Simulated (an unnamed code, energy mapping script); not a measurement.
# EuS in a distorted rock-salt structure: exchange couplings from total energies (strain in the xy plane +4 %)

How strongly do the moments of EuS in a distorted rock-salt structure couple under PBE+U (6.6 eV)? The plan is to run several orders and fit a Heisenberg model.

Calculated with the unnamed code; PBE with U = 6.6 eV on Eu f, ortho-atomic projectors; plane waves, U on orthogonalised atomic orbitals unless named otherwise, collinear spin, no spin–orbit coupling.

## Step 1: The structure

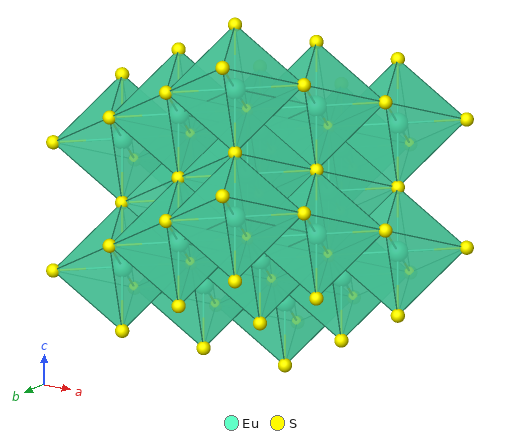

The starting structure, seen from a free direction (europium green, sulfur yellow). 2×2×1 cells are drawn. This picture shows the conventional cell, with its axes. Some periodic images of atoms are drawn too.

This cell was built for the study (rocksalt prototype, lattice guessed from radii), not taken from an experiment; the compound need not form in this structure.

The parent cell was relaxed beforehand in the unnamed code under PBE with U = 6.9 eV on Eu f, ortho-atomic projectors, from parallel moments.

This cell differs from the relaxed one by: strain in the xy plane +4 %. Atoms follow the cell and are not relaxed.

The U corrects the self-interaction that lets semilocal functionals spread d and f electrons too far. Its value here is typed, not computed.

## Step 2: One set of occupation matrices for all orders

A corrected shell can settle in several orbital fillings. One parallel run, with an occupation width a fifth wider than the orders use, therefore is to supply the occupation matrices. All orders start from them.

input.yaml

```yaml
crystal:
  lattice:
    - [0.0, 3.1241618075, 3.004001738]
    - [3.1241618075, 0.0, 3.004001738]
    - [3.1241618075, 3.1241618075, 0.0]
  atoms:
    - { symbol: Eu, position: [0.0, 0.0, 0.0], spin: 7.0 }
    - { symbol: S, position: [0.5, 0.5, 0.5] }
magnetization:
  spin_polarized: true
kpoints:
  mp_grid: { grid: [7, 7, 7] }
hamiltonian:
  xc: pbe
  hubbard:
    sites: [{ species: Eu, l: f, u_eff: 6.6 }]
    projectors: ortho-atomic
scf:
  occupations: { method: fermi_dirac, width: 0.036 }
output:
  eigenvalues: true
```

The run is started by

```bash
dft run input.yaml --threads 4 --pin off --max-ram 8192MiB --backend cpu --events-out ev --progress --plain --runs-dir out
```

Numbers of over 12 decimals in the logs are rounded to 6 here.

Output:

```text
Engine: dft, aarch64-unknown-linux-gnu
Pseudopotentials: kind: paw
Pseudopotential: Eu, paw, valence charge 17, recommended cutoff 420 eV (normal), Eu.paw
Pseudopotential: S, paw, valence charge 6, recommended cutoff 420 eV (normal), S.paw
Functional definition: PBE
  parameter kappa = 0.804
  parameter beta = 0.066725
  exchange = pbe_x(kappa = kappa, mu = beta*pi^2/3)
  correlation = pbe_c(beta = beta)
Crystal: 2 atoms, lattice volume = 58.640 Å³
Basis set: ecut = 420 eV, 1155 PW (Γ)
Bands: 22, of which v1, the nominal top of the filled ones, is band 12 counted from 1 (11 counted from 0)
Symmetry: 16 space group operations
Space group: I4/mmm (ITA 139), of the structure as read, at distance tolerance 3.9e-5 Å
Magnetic group: BNS 139.531 (UNI 1191), of the structure as read, at distance tolerance 3.9e-5 Å
k-points: 40 of 343
Non-local potential: Eu, projectors of the file, l = 0: 3, l = 1: 2, l = 2: 2, l = 3: 3
Non-local potential: S, projectors of the file, l = 0: 2, l = 1: 2, l = 2: 2
PAW form: soft (Blöchl's): semilocal exchange-correlation on the pseudo side does not see the compensation charge
PAW one-centre angular grid: Eu, 590 points (default); XC on 64 Gauss nodes
PAW one-centre angular grid: S, 110 points (default); XC on 64 Gauss nodes
Initial density: superposition of atomic densities (chi_scale 0.1, normalization cell)
Initial wavefunctions: pseudopotential atomic-orbital guess
Functional: x = pbe(κ = 0.804, μ = 0.219515), c = pbe(β = 0.066725)
SCF iter   1: F=—  HF=-9670.923831 eV  |F-HF|=—  |Δ(HF+E_count)|=         —  Δρ=6.12e-2 (↑6.12e-2 ↓3.21e-2)  dr2=2.73e0  dr2_m=6.15e-1  M=7.000 μB ∫|m|=7.075 μB  β_m=0.30  ethr=3.10e-3  ⟨swp⟩=6.0  Hψ=8710  notcnv=0  defer=1
preconditioner: auto → none  [insulator: Δε(μ)=0.341 eV  Ē_g=14.616 eV  σ=0.036 eV  W_gap=0.82  n_scr=14 (ndim 8)  ℏωp=22.2 eV  f_vac=0.000  D(μ)=0.04/eV (n_scr^D=0)  ε∞_Penn≈3.3]
SCF iter   2: F=—  HF=-9671.121759 eV  |F-HF|=—  |Δ(HF+E_count)|=   1.98e-1  Δρ=2.54e-2 (↑2.54e-2 ↓1.82e-2)  dr2=2.75e-1  dr2_m=1.94e-1  M=7.000 μB ∫|m|=7.089 μB  β_m=0.36  ethr=3.10e-3  ⟨swp⟩=3.3  Hψ=4714  notcnv=0
SCF iter   3: F=—  HF=-9671.779394 eV  |F-HF|=—  |Δ(HF+E_count)|=   6.58e-1  Δρ=1.90e-2 (↑1.90e-2 ↓9.50e-3)  dr2=1.33e-1  dr2_m=7.92e-2  M=7.000 μB ∫|m|=7.120 μB  β_m=0.51  ethr=1.20e-3  ⟨swp⟩=3.0  Hψ=3561  notcnv=0
SCF iter   4: F=—  HF=-9672.443292 eV  |F-HF|=—  |Δ(HF+E_count)|=   6.64e-1  Δρ=4.42e-3 (↑4.42e-3 ↓3.22e-3)  dr2=2.86e-2  dr2_m=3.05e-3  M=7.000 μB ∫|m|=7.133 μB  β_m=0.52  ethr=5.77e-4  ⟨swp⟩=3.2  Hψ=4209  notcnv=0
[...]
preconditioner: auto → none  [insulator: Δε(μ)=1.295 eV  Ē_g=14.150 eV  σ=0.036 eV  W_gap=1.00  n_scr=14 (ndim 8)  ℏωp=22.2 eV  f_vac=0.002  D(μ)=0.00/eV (n_scr^D=0)  ε∞_Penn≈3.5]
SCF iter   2: F=—  HF=-9672.488593 eV  |F-HF|=—  |Δ(HF+E_count)|=   1.37e-3  Δρ=1.57e-3 (↑1.57e-3 ↓4.22e-4)  dr2=2.25e-3  dr2_m=2.14e-4  M=7.000 μB ∫|m|=7.129 μB  β_m=0.30  ethr=3.95e-6  ⟨swp⟩=2.6  Hψ=4276  notcnv=0
SCF iter   3: F=—  HF=-9672.487581 eV  |F-HF|=—  |Δ(HF+E_count)|=   1.01e-3  Δρ=8.21e-5 (↑6.70e-5 ↓8.21e-5)  dr2=7.33e-6  dr2_m=7.62e-7  M=7.000 μB ∫|m|=7.130 μB  β_m=0.31  ethr=3.95e-6  ⟨swp⟩=2.5  Hψ=3611  notcnv=0
SCF iter   4: F=—  HF=-9672.487579 eV  |F-HF|=—  |Δ(HF+E_count)|=   1.56e-6  Δρ=5.50e-5 (↑5.50e-5 ↓4.78e-5)  dr2=6.02e-7  dr2_m=1.02e-6  M=7.000 μB ∫|m|=7.130 μB  β_m=0.53  ethr=3.19e-8  ⟨swp⟩=2.0  Hψ=2520  notcnv=0
SCF iter   5: F=—  HF=-9672.487582 eV  |F-HF|=—  |Δ(HF+E_count)|=   2.81e-6  Δρ=2.15e-5 (↑2.07e-5 ↓2.15e-5)  dr2=2.34e-7  dr2_m=1.73e-7  M=7.000 μB ∫|m|=7.130 μB  β_m=0.57  ethr=4.35e-10  ⟨swp⟩=5.4  Hψ=7247  notcnv=0
SCF iter   6: F=-9672.487582 eV  HF=-9672.487582 eV  |F-HF|=1.14e-8  |Δ(HF+E_count)|=   4.54e-7  Δρ=3.94e-6 (↑3.94e-6 ↓3.52e-6)  dr2=4.72e-10  dr2_m=7.21e-9  M=7.000 μB ∫|m|=7.129 μB  ethr=4.35e-10  ⟨swp⟩=4.2  Hψ=6000  notcnv=0
SCF 1 converged in 6 iterations: F = -9672.487582 eV  dr2 = 4.72e-10
[...]
SCF converged after 12 iterations (6 of them in the search for the orbital order of the open f shells)
Magnetization: 7.0000 μB (15.0000 up, 8.0000 down)
Absolute magnetization: 7.1292 μB (∫|ρ↑−ρ↓|, with the PAW one-centre terms)
Spin contamination: 0.0084 ħ² per cell (⟨S²⟩ above its minimum at these occupations)
Per-site moments (μB) at R_I (Å): [(6.895258, 1.239150716925), (-0.062697, 1.239150716925)]
Free energy (F): -9672.487582 eV
Harris-Foulkes:  -9672.487582 eV  (|F-HF|=1.14e-8)
Internal energy: -9672.487582 eV  (E = F + TS)
E sigma→0 (E₀):  -9672.487582 eV
Fermi energy:    8.149960 eV
--- Per-component energies (eV) ---
  E_band       = -47.616330
  E_kinetic    = 453.887971
  E_local      = -2279.009912  (includes V_loc(G=0)·N_el)
  E_nonlocal   = 512.142694
  E_hartree    = 905.493520
  E_xc         = -273.084820
  E_vxc        = -288.660009  (∫ρ·V_xc dr)
  E_hubbard    = 0.124455  (on-site DFT+U / exact-exchange correction)
  E_vhub       = -22.782884  (the Hubbard potential's part of the band-sum identity)
  E_paw        = -6993.641007  (= ΣΔE_a)
  E_vpaw       = -234.181994  (= ΣTr[D̂ρ^β])
  E_aug_tail   = 0.000002  (compensation charges beyond the density's cutoff)
  E_ewald      = -1998.400484
  E_smearing   = -0.000000  (= −TS)
  E_closure    = -0.000000  (closes the sum)
  Σ components = -9672.487582   (vs F -9672.487582, Δ=0.00e0)
--- Band table (eV; the first three rows and the last of 80) ---
  k-point 0 ↑: bands = [... 8 lower, 6.3077, 6.4506, 6.4506, 6.4578, 7.4497, 7.4497, 7.5377, 9.5873, ... 6 higher]
  k-point 1 ↑: bands = [... 8 lower, 6.3201, 6.4298, 6.4321, 6.4541, 6.9944, 7.1604, 7.2101, 10.2257, ... 6 higher]
  k-point 2 ↑: bands = [... 8 lower, 6.3442, 6.3866, 6.3873, 6.4553, 6.5848, 6.7004, 6.7267, 10.7687, ... 6 higher]
  k-point 39 ↓: bands = [... 8 lower, 9.6610, 13.0614, 13.6091, 13.9459, 14.2378, 14.5239, 16.2600, 17.3634, ... 6 higher]
Occupation matrices written to <dir>
```

Run time: 3.8 s. Hardware: 4 threads of Arm Neoverse V1, shared host; peak memory 0.39 GiB.

This step gave:

- final state: ferromagnetic
- electrons in the corrected shells: 6.979 e
- largest moment: 6.895 μB

## Step 3: Parallel start in cell A (4 atoms)

The parallel order is the zero of energy for this cell and mesh.

input.yaml

```yaml
crystal:
  lattice:
    - [0.0, -3.1241618075, -3.004001738]
    - [0.0, 3.1241618075, -3.004001738]
    - [6.248323615, 0.0, 0.0]
  atoms:
    - { symbol: Eu, position: [0.5, 0.5, 0.5], spin: 7.0 }
    - { symbol: Eu, position: [0.0, 0.0, 0.0], spin: 7.0 }
    - { symbol: S, position: [0.5, 0.5, 0.0] }
    - { symbol: S, position: [0.0, 0.0, 0.5] }
magnetization:
  spin_polarized: true
kpoints:
  mp_grid: { grid: [6, 6, 5] }
hamiltonian:
  xc: pbe
  hubbard:
    sites:
      - { species: Eu, l: f, u_eff: 6.6 }
      - { site: 0, l: f, u_eff: 6.6, starting_ns: [{ spin: up, occupation_matrix: eu1_major }, { spin: down, occupation_matrix: eu1_minor }] }
      - { site: 1, l: f, u_eff: 6.6, starting_ns: [{ spin: up, occupation_matrix: eu1_major }, { spin: down, occupation_matrix: eu1_minor }] }
    projectors: ortho-atomic
    occupation_matrices:
      eu1_major:
        matrix:
          - [0.994, 0.0, 0.0, 0.0, 0.0, 0.0, 0.0]
          - [0.0, 0.996, 0.0, 0.0, 0.0, 0.001, 0.0]
          - [0.0, 0.0, 0.996, 0.0, 0.0, 0.0, -0.001]
          - [0.0, 0.0, 0.0, 0.996, 0.0, 0.0, 0.0]
          - [0.0, 0.0, 0.0, 0.0, 0.997, 0.0, 0.0]
          - [0.0, 0.001, 0.0, 0.0, 0.0, 0.996, 0.0]
          - [0.0, 0.0, -0.001, 0.0, 0.0, 0.0, 0.996]
      eu1_minor:
        matrix:
          - [0.002, 0.0, 0.0, 0.0, 0.0, 0.0, 0.0]
          - [0.0, 0.001, 0.0, 0.0, 0.0, 0.0, 0.0]
          - [0.0, 0.0, 0.001, 0.0, 0.0, 0.0, 0.0]
          - [0.0, 0.0, 0.0, 0.001, 0.0, 0.0, 0.0]
          - [0.0, 0.0, 0.0, 0.0, 0.001, 0.0, 0.0]
          - [0.0, 0.0, 0.0, 0.0, 0.0, 0.002, 0.0]
          - [0.0, 0.0, 0.0, 0.0, 0.0, 0.0, 0.002]
scf:
  occupations: { method: fermi_dirac, width: 0.03 }
output:
  eigenvalues: true
```

Output:

```text
[...]
Crystal: 4 atoms, lattice volume = 117.281 Å³
Basis set: ecut = 420 eV, 2289 PW (Γ)
Bands: 36, of which v1, the nominal top of the filled ones, is band 23 counted from 1 (22 counted from 0)
Symmetry: 16 space group operations
[...]
k-points: 39 of 180
[...]
Starting moments: Σ|m| = 14 μB on 2 of 4 sites
[...]
SCF iter   1: F=—  HF=-19341.576736 eV  |F-HF|=—  |Δ(HF+E_count)|=         —  Δρ=2.72e-1 (↑2.72e-1 ↓2.03e-1)  dr2=6.63e0  dr2_m=6.03e1  M=14.000 μB ∫|m|=14.541 μB  β_m=1.00  ethr=3.10e-3  ⟨swp⟩=6.2  Hψ=10693  notcnv=0
[...]
spin=Collinear: Resta preconditioning applied to the charge; magnetization (m = ρ↑ − ρ↓) channel mixes plain (no charge-response kernel on spin).
SCF iter   2: F=—  HF=-19328.135339 eV  |F-HF|=—  |Δ(HF+E_count)|=    1.34e1  Δρ=4.92e-2 (↑4.92e-2 ↓2.12e-2)  dr2=1.79e0  dr2_m=1.15e0  M=14.000 μB ∫|m|=14.353 μB  β_m=1.00  ethr=3.10e-3  ⟨swp⟩=4.5  Hψ=7866  notcnv=0  defer=239
[...]
SCF iter   5: F=—  HF=-19342.072238 eV  |F-HF|=—  |Δ(HF+E_count)|=    4.19e0  Δρ=5.32e-3 (↑1.19e-3 ↓5.32e-3)  dr2=1.53e-2  dr2_m=1.06e-2  M=14.000 μB ∫|m|=14.272 μB  β_m=0.30  ethr=8.75e-5  ⟨swp⟩=4.4  Hψ=6480  notcnv=0  defer=263
[...]
spin-set hold released at iteration 5 (site moments contracting): the magnetisation degrees of freedom join the quasi-Newton model from the next iteration; the mixer history was flushed
SCF iter   6: F=—  HF=-19343.457026 eV  |F-HF|=—  |Δ(HF+E_count)|=    1.38e0  Δρ=5.41e-3 (↑3.19e-3 ↓5.41e-3)  dr2=3.69e-3  dr2_m=1.95e-2  M=14.000 μB ∫|m|=14.263 μB  β_m=0.60  ethr=3.33e-5  ⟨swp⟩=4.7  Hψ=6605  notcnv=0  defer=260
[...]
SCF iter  13: F=-19344.975013 eV  HF=-19344.975013 eV  |F-HF|=4.80e-9  |Δ(HF+E_count)|=   2.45e-8  Δρ=1.04e-6 (↑1.04e-6 ↓8.05e-7)  dr2=6.40e-9  dr2_m=3.78e-11  M=14.000 μB ∫|m|=14.258 μB  ethr=3.22e-11  ⟨swp⟩=1.8  Hψ=7560  notcnv=0
SCF 1 converged in 13 iterations: F = -19344.975013 eV  dr2 = 6.40e-9
[...]
SCF converged after 13 iterations
an eigenvalue changed by more than its tolerance at an iteration that met the thresholds in force, so the SCF went on 2 times, its first undamped step at iteration 12: the last check found none over its tolerance
Magnetization: 14.0000 μB (30.0000 up, 16.0000 down)
Absolute magnetization: 14.2580 μB (∫|ρ↑−ρ↓|, with the PAW one-centre terms)
[...]
Per-site moments (μB) at R_I (Å): [(6.895251, 1.239150716925), (6.895251, 1.239150716925), (-0.062631, 1.239150716925), (-0.062631, 1.239150716925)]
Free energy (F): -19344.975013 eV
[...]
Internal energy: -19344.975013 eV  (E = F + TS)
E sigma→0 (E₀):  -19344.975013 eV
Fermi energy:    8.131051 eV
[...]
--- Specified on-site occupations, and those of the state reported ---
  electrons in the specified blocks: 13.9620 specified, 13.9586 found
  site 1 (l=f) ↓: largest change of an orbital's occupation 0.0010; electrons 0.0100 specified, 0.0086 found; spectral distance 0.0012
[...]
site 1 (l=f) ↑: largest change of an orbital's occupation 0.0005; electrons 6.9710 specified, 6.9707 found; spectral distance 0.0009
[...]
--- Band table (eV; the first three rows and the last of 78) ---
  k-point 0 ↑: bands = [... 19 lower, 6.4011, 6.4027, 6.4237, 6.4506, 6.4507, 6.4578, 7.0845, 7.0931, ... 9 higher]
  k-point 1 ↑: bands = [... 19 lower, 6.4005, 6.4094, 6.4103, 6.4400, 6.4420, 6.4471, 7.0125, 7.0846, ... 9 higher]
  k-point 2 ↑: bands = [... 19 lower, 6.3978, 6.4030, 6.4152, 6.4199, 6.4222, 6.4642, 6.6184, 7.1086, ... 9 higher]
  k-point 38 ↓: bands = [... 19 lower, 12.1982, 13.1939, 13.3048, 13.8562, 13.9375, 14.9023, 14.9649, 15.2838, ... 9 higher]
Occupation matrices written to <dir>
```

Wall time 12 s (4 threads); peak memory 0.62 GiB.

Spin moment in the sphere by atom:

| atom | spin moment in the sphere (μB) |
| --- | --- |
| Eu1 | 6.90 |
| Eu2 | 6.90 |
| S3 | -0.06 |
| S4 | -0.06 |

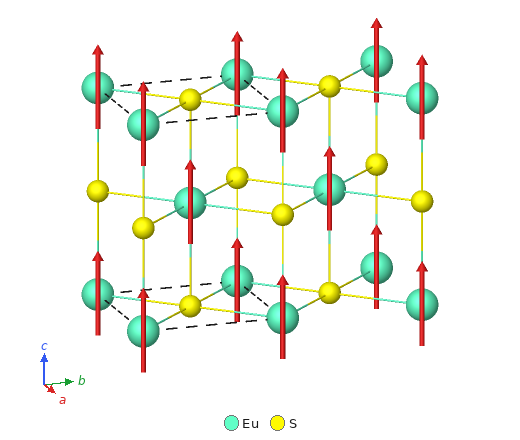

Spin moment in the sphere as arrows, the longest 6.90 μB. Up and down stand for the sign. Arrows give size and sign along the axis of quantisation, drawn up and down the page. 1×2×1 cells are drawn. Some periodic images of atoms are drawn too.

The run ends ferromagnetic.

## Step 4: Order 2: compensated +−, cell A of 4 atoms

This order reverses 4 of the 8 neighbours at 4.33 Å, 4 of the 4 neighbours at 4.42 Å and 0 of the 4 neighbours at 6.25 Å, counted for an average magnetic atom.

Changes to input.yaml since step 3:

```diff
@@ -7,3 +7,3 @@
     - { symbol: Eu, position: [0.5, 0.5, 0.5], spin: 7.0 }
-    - { symbol: Eu, position: [0.0, 0.0, 0.0], spin: 7.0 }
+    - { symbol: Eu, position: [0.0, 0.0, 0.0], spin: -7.0 }
     - { symbol: S, position: [0.5, 0.5, 0.0] }
@@ -20,3 +20,3 @@
       - { site: 0, l: f, u_eff: 6.6, starting_ns: [{ spin: up, occupation_matrix: eu1_major }, { spin: down, occupation_matrix: eu1_minor }] }
-      - { site: 1, l: f, u_eff: 6.6, starting_ns: [{ spin: up, occupation_matrix: eu1_major }, { spin: down, occupation_matrix: eu1_minor }] }
+      - { site: 1, l: f, u_eff: 6.6, starting_ns: [{ spin: up, occupation_matrix: eu1_minor }, { spin: down, occupation_matrix: eu1_major }] }
     projectors: ortho-atomic
```

Output:

```text
[...]
Crystal: 4 atoms, lattice volume = 117.281 Å³
Basis set: ecut = 420 eV, 2289 PW (Γ)
Bands: 36, of which v1, the nominal top of the filled ones, is band 23 counted from 1 (22 counted from 0)
Symmetry: 8 space group operations
[...]
k-points: 39 of 180
[...]
Starting moments: Σ|m| = 14 μB on 2 of 4 sites
Starting magnetic order: antiferromagnet; a translation exchanges its spin sublattices: spin-degenerate at every k-point
[...]
the translation (0.5, 0.5, 0.5) carries every atom to within crystal.symmetry.tolerance of an atom of its element with the starting moment reversed, but both spin channels are solved: the dense FFT box has an odd point count along it
SCF iter   1: F=—  HF=-19341.735830 eV  |F-HF|=—  |Δ(HF+E_count)|=         —  Δρ=2.40e-1 (↑2.40e-1 ↓2.40e-1)  dr2=6.64e0  dr2_m=6.03e1  M=0.000 μB ∫|m|=14.361 μB  β_m=1.00  ethr=3.10e-3  ⟨swp⟩=6.1  Hψ=10867  notcnv=0
[...]
SCF iter  14: F=-19344.968375 eV  HF=-19344.968375 eV  |F-HF|=7.21e-9  |Δ(HF+E_count)|=   1.70e-8  Δρ=1.35e-6 (↑7.91e-7 ↓1.35e-6)  dr2=6.21e-9  dr2_m=3.24e-10  M=0.000 μB ∫|m|=14.133 μB  ethr=1.97e-11  ⟨swp⟩=1.9  Hψ=7722  notcnv=0
SCF 1 converged in 14 iterations: F = -19344.968375 eV  dr2 = 6.21e-9
[...]
SCF converged after 14 iterations
[...]
Magnetization: 0.0000 μB (23.0000 up, 23.0000 down)
Absolute magnetization: 14.1333 μB (∫|ρ↑−ρ↓|, with the PAW one-centre terms)
[...]
Per-site moments (μB) at R_I (Å): [(6.892000, 1.239150716925), (-6.891993, 1.239150716925), (0.023858, 1.239150716925), (-0.023858, 1.239150716925)]
Free energy (F): -19344.968375 eV
[...]
Internal energy: -19344.968375 eV  (E = F + TS)
E sigma→0 (E₀):  -19344.968375 eV
Fermi energy:    8.141633 eV
[...]
--- Specified on-site occupations, and those of the state reported ---
  electrons in the specified blocks: 13.9620 specified, 13.9614 found
[...]
--- Band table (eV; the first three rows and the last of 78) ---
  k-point 0 ↑: bands = [... 19 lower, 6.6974, 7.1619, 7.2615, 7.3273, 8.9722, 9.7727, 10.6711, 10.7571, ... 9 higher]
  k-point 1 ↑: bands = [... 19 lower, 6.6423, 6.8061, 7.2184, 7.2728, 9.0808, 10.2492, 10.5358, 11.0194, ... 9 higher]
  k-point 2 ↑: bands = [... 19 lower, 6.5002, 6.5618, 7.1629, 7.2033, 9.3500, 10.1039, 10.8070, 11.5756, ... 9 higher]
  k-point 38 ↓: bands = [... 19 lower, 6.4597, 6.4805, 6.5488, 6.6485, 10.4828, 10.5001, 12.0032, 12.0304, ... 9 higher]
Occupation matrices written to <dir>
```

Run time: 10 s. Hardware: 4 threads; peak memory 0.65 GiB.

Spin moment in the sphere by atom:

```csv
atom,spin moment in the sphere (μB)
Eu1,6.89
Eu2,-6.89
S3,0.02
S4,-0.02
```

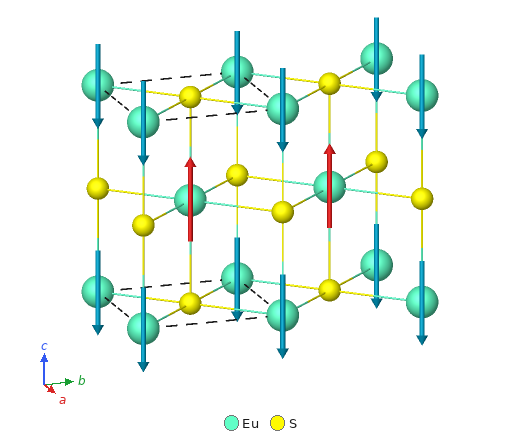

Spin moment in the sphere as arrows, the longest 6.89 μB. Up and down stand for the sign. Arrows give size and sign along the axis of quantisation, drawn up and down the page. The two directions have two colours. 1×2×1 cells are drawn. Some periodic images of atoms are drawn too.

The run ends antiferromagnetic, 3.32 meV a magnetic atom above the parallel order of its cell.

[end of part 1 of 3]

[Logs and program files are shortened in this print: banners, set-up blocks, solver, clock and traceback lines can be left out without a mark of their own.]

[Logs are printed without paths, hosts, clocks, repeated set-up lines and the standing remarks that a program may print on its own settings, such as how far it seeks lower states.]

[Hosts, paths, dates, database ids (printed as entryN), source tags and the programs' standing remarks are cut or masked in the printed files.]

[Where a cell is said to come from a database of computed structures, the database is the Materials Project.]
